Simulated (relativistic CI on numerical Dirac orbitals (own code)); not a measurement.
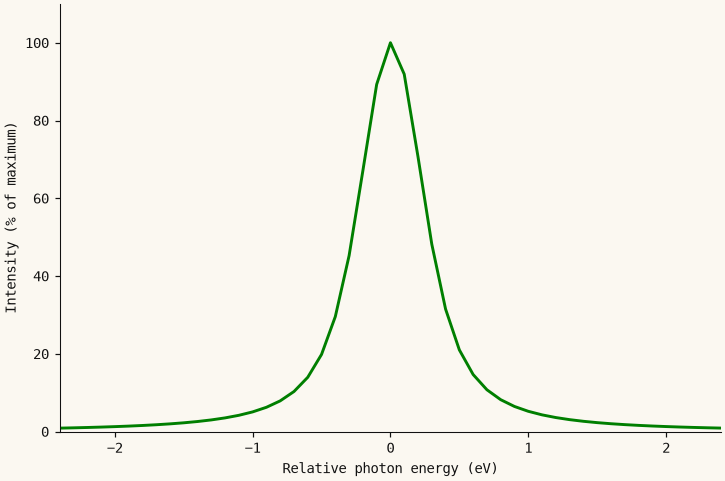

L₂,₃ X-ray absorption of nominal Cu²⁺ (d⁹) with Δ = 5.6, U_dd = 7.3, U_pd = 8.6, 10Dq = −0.2 (ligand 0), V(eg) = 1.02, V(t2g) = −1.74 eV, final-state hopping scaled by 1. Charge-transfer multiplet model of a cubic metal–ligand cluster, up to 1 ligand hole (L), atomic integrals computed for Dirac–Coulomb–Breit ions and scaled by 0.9, 20 K, Voigt broadening (Lorentzian 0.4 eV, Gaussian 0.3 eV). Energies are counted from the highest peak in the lower part of the range.

What does the figure show?

Answer. The main maxima lie at 0.0 eV (100), heights in % of the largest. The ground state is 93 % d⁹ and 7 % d¹⁰L, with 9.07 d electrons and S = 0.50.
